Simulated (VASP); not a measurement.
# Bands of bilayer of arsenene along high-symmetry lines

Bilayer of arsenene, with a = 3.573 Å in the plane. The plot shows bands computed with PBE in VASP (a plane-wave cutoff of 350 eV and 12 × 12 × 1 k-points). Dots are the computed points. Zero is the top of the valence band.

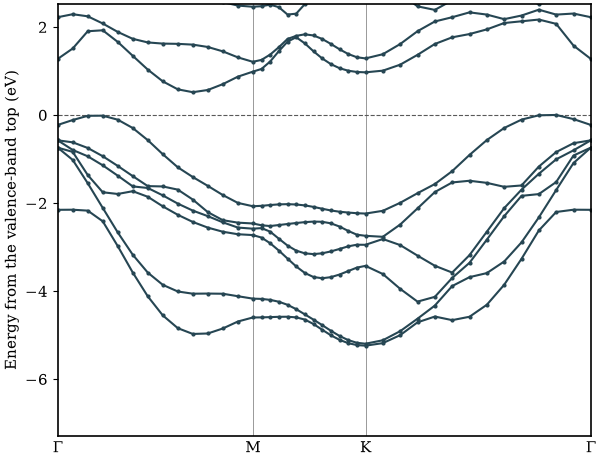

## Exercises

1. Where on the path is the highest filled state?
2. Where does the lowest empty state lie?
3. Is the gap on this path direct, and how large is it?

## Answers

1. Between Γ and K (about 15 % of the way from Γ).
2. Between M and Γ (about 31 % of the way from M).
3. Indirect, 0.52 eV; the smallest vertical gap is 1.50 eV.

PBE as a rule gives too small a gap, so the measured one is probably larger. The run leaves out spin–orbit coupling, which splits some of these bands by up to a few tenths of an eV.

Cost of the run (VASP, SCF and bands, PBE+D3(BJ), As, 4 atoms, k-mesh 12×12×1, cutoff 350 eV): 17 s of wall time on 4 MPI ranks of Intel Xeon 6975P-C (Granite Rapids), shared host.
